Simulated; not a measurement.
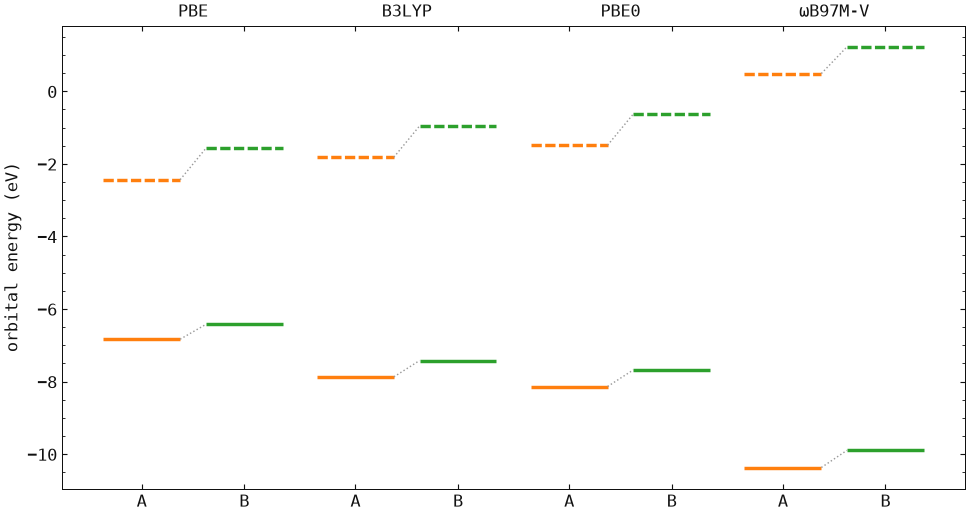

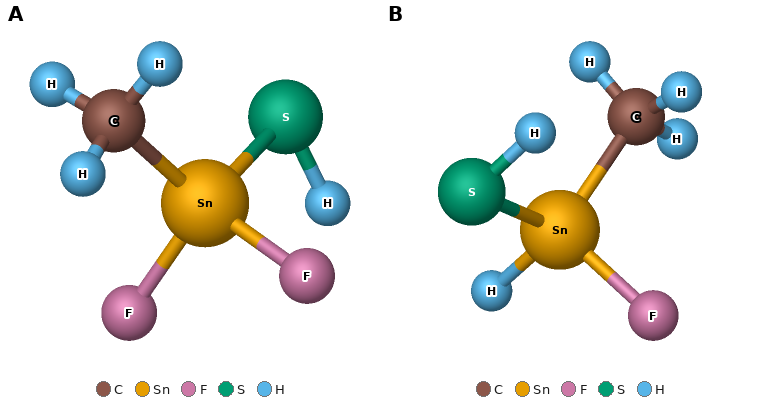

One change: A, CH₄F₂SSn (SMILES [CH3][Sn]([F])([F])[SH]), becomes B, CH₅FSSn (SMILES [CH3][Sn@@H]([F])[SH]). F on Sn is replaced by H. HOMO (solid) and LUMO (dashed) computed in def2-TZVPP at PBE0-D4/def2-TZVP geometries, both minima by their frequencies, gas phase. Empty levels above zero depend strongly on the basis.

### What does the change do to HOMO and LUMO?

PBE: the HOMO rises by 0.41 eV, the LUMO rises by 0.86 eV, and the separation goes from 4.40 to 4.85 eV. B3LYP: the HOMO rises by 0.45 eV, the LUMO rises by 0.86 eV, and the separation goes from 6.05 to 6.47 eV. PBE0: the HOMO rises by 0.46 eV, the LUMO rises by 0.86 eV, and the separation goes from 6.65 to 7.05 eV. ωB97M-V: the HOMO rises by 0.47 eV, the LUMO rises by 0.74 eV, and the separation goes from 10.86 to 11.12 eV.

### Do the functionals agree on the effect?

They agree on the direction for both levels; the HOMO shift lies between 0.41 and 0.47 eV and the LUMO shift between 0.74 and 0.86 eV, while the separations themselves differ by up to 6.5 eV between functionals.

Caveats: core potentials past krypton; spin-orbit coupling is left out, and with Sn it can shift these values.
